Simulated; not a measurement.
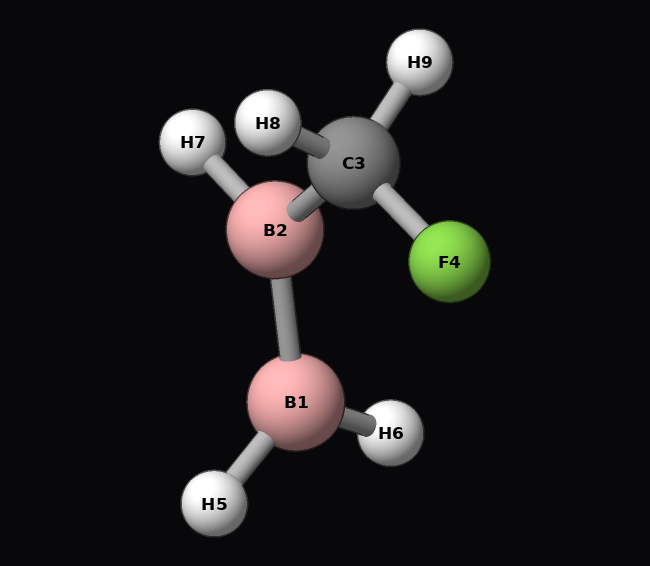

The questions are on Mulliken charges. The geometry was computed by an optimisation with PBE0-D4/def2-TZVP. No frequency run is at hand to confirm it as a minimum. Level of theory: RKS PBE0-D4/def2-TZVP.

Give the Mulliken charges atom by atom.

```tsv
atom	value (e)
B1	−0.06
B2	−0.08
C3	0.02
F4	−0.24
H5	0.04
H6	0.04
H7	0.04
H8	0.12
H9	0.12
```

Mulliken values depend strongly on the basis set and can even reverse the polarity of a bond.

Timing: the PBE0-D4/def2-TZVP run behind this (9 atoms in its input) took 18 s on 2 threads of Arm Neoverse V2. The host was shared with other jobs. The program was a development build.
